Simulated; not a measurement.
**C3H2OZn (SMILES O=[C]1C=[CH][Zn]1): density, localisation and related maps**

Input

```
crystal:
  periodic: [false, false, false]
  atoms:
    - {symbol: C, position_ang: [-1.148870, -2.827677, 0.653654]}
    - {symbol: C, position_ang: [-1.239701, -1.337626, 0.992723]}
    - {symbol: C, position_ang: [-2.201750, -0.633849, 0.381115]}
    - {symbol: O, position_ang: [-0.391639, -3.642155, 1.062465]}
    - {symbol: Zn, position_ang: [-2.802608, -2.346565, -0.601054]}
    - {symbol: H, position_ang: [-0.491838, -0.988262, 1.717976]}
    - {symbol: H, position_ang: [-2.350043, 0.434443, 0.554450]}
basis:
  gaussian: {orbitals: def2-TZVPD}
hamiltonian: {xc: {name: PBE0}}
output: {forces: true, orbitals: {seedname: orbitals}}
```

Command:

```sh
dft run input.yaml --threads 1 --pin off --max-ram 2610MiB --events-out events.jsonl --progress --plain --runs-dir runs
```

Geometry: B3LYP-D3(BJ)/def2-SVP.

All numbers below come from an electronic-structure code, isolated molecule in a Gaussian basis; Kohn-Sham density functional theory, functional PBE0.

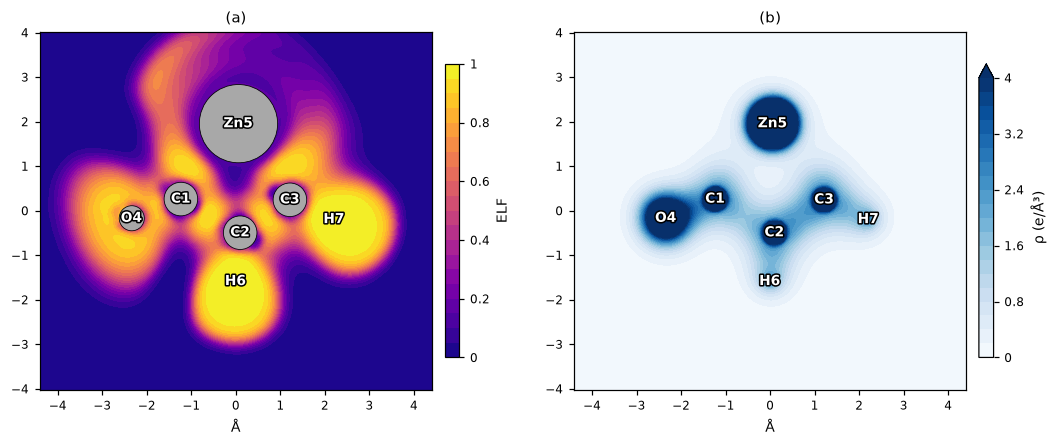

Figure 1. (a) electron localisation function; (b) electron density on the molecular plane. Grey discs cover the atomic cores in the ELF map.

What do the fields say about this system?

Answer.
- The plane passes through C, O, Zn and H nuclei.
- C–O (1.18 Å): ρ is about 3.6 e/Å³ halfway; the ELF peaks at about 0.85 between the atoms: a multiple bond.
- C–C (1.34 Å): the density is about 2.3 e/Å³ at the midpoint; the ELF peaks at about 0.90 between the atoms (a short, multiple covalent bond).
- C–Zn (2.06 Å): the density is about 0.56 e/Å³ at the midpoint; the ELF peaks at about 0.85 in the valence shell of C, 0.7 Å from its nucleus, and is about 0.30 at the midpoint.
- C–H (1.09 Å): the density is about 2 e/Å³ at the midpoint; the ELF climbs to about 1 towards the hydrogen, as it does in any bond to H; an ordinary covalent bond to hydrogen.
- C–C (1.53 Å): ρ is about 1.6 e/Å³ halfway; the ELF peaks at about 0.95 between the atoms (a shared electron pair).
- The ELF also peaks beside O4, away from the bonds: lone-pair regions.

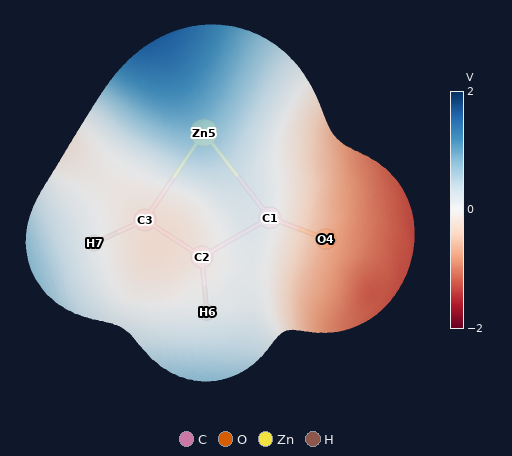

Figure 2. The molecular electrostatic potential painted on the density surface at 0.001 e/bohr³, seen across its widest extent; the colour scale runs from red (negative) to blue (positive).

Describe the electrostatic potential map.

Answer. The most negative region (about −1.3 V) lies over O4, the most positive (about +1.6 V) over Zn5. O4 is a likely acceptor of a hydrogen bond.

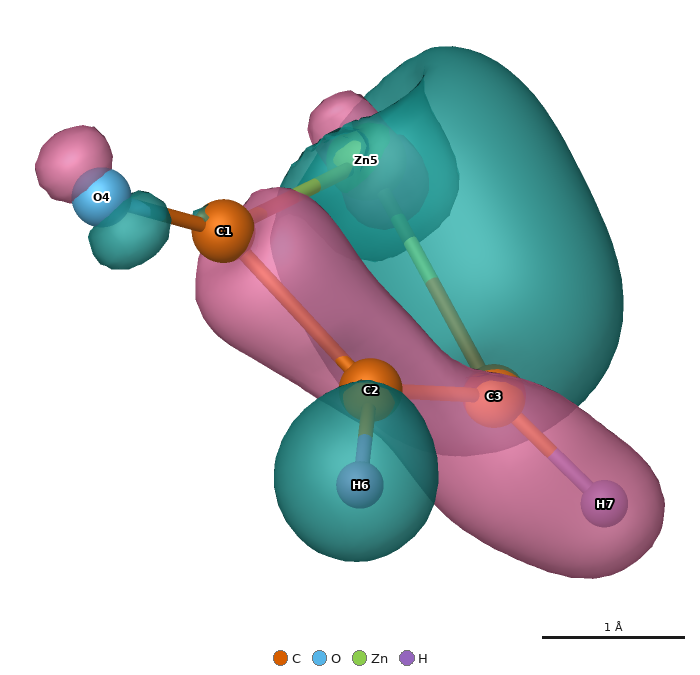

Figure 3. The HOMO−1 at ±0.15 Å⁻³ᐟ² (teal and pink are the two phases), seen at an oblique angle.

Describe this orbital and give its energy.

Answer. It lies mainly on C3 (about 35 %), Zn5 (about 35 %) and C2 (about 10 %); it is symmetric in the molecular plane (an in-plane orbital: σ, lone-pair or in-plane π type). Its energy is −8.04 eV.

The run behind this (7 atoms in its input) took 29 s of wall time on one thread of Intel Xeon at 2.5 GHz (Skylake/Cascade Lake). The host was shared with other jobs. The program was a development build.
